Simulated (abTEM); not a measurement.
# NbC along [110]: contrast against defocus

NbC, cubic, space group Fm3̄m (No. 225); a = 4.479 Å. Simulated picture (abTEM, multislice) for a parallel beam of 100 keV electrons through 13 Å of crystal, with a spherical aberration of −8.0 µm and a 35 mrad aperture. Underfocus counts as positive. On the right, the intensity at the marked columns in five pictures at separate settings of the focus.

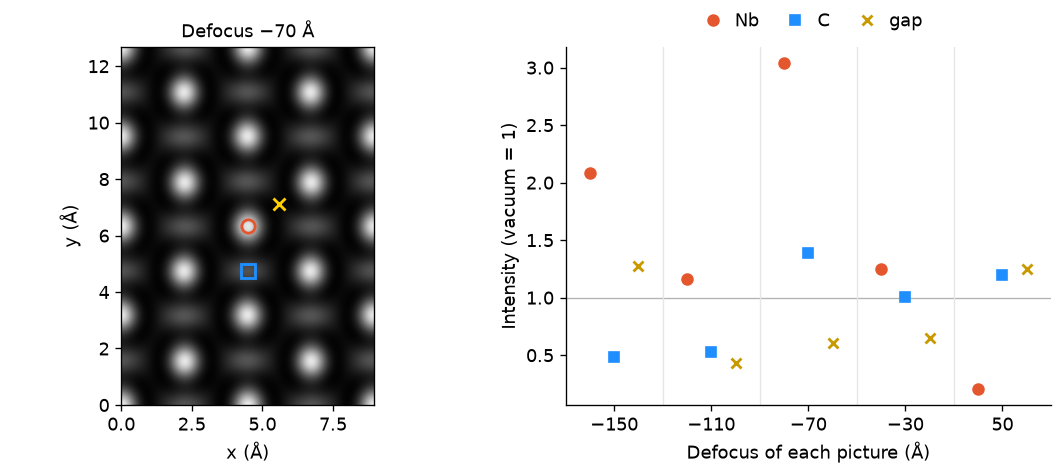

The Nb column is dark at a defocus of 50 Å (0.21 of the vacuum level) and bright at −70 Å (3.04). Whether atoms look dark or bright is a matter of focus, which is why such pictures are read beside a simulation. In the picture shown, the darkest of these places is the gap between the columns (0.60) and the brightest the Nb column (3.04).

Measured cost: 3.8 s on 1 thread of Arm Neoverse V2, shared host (abTEM, HRTEM image, NbC).
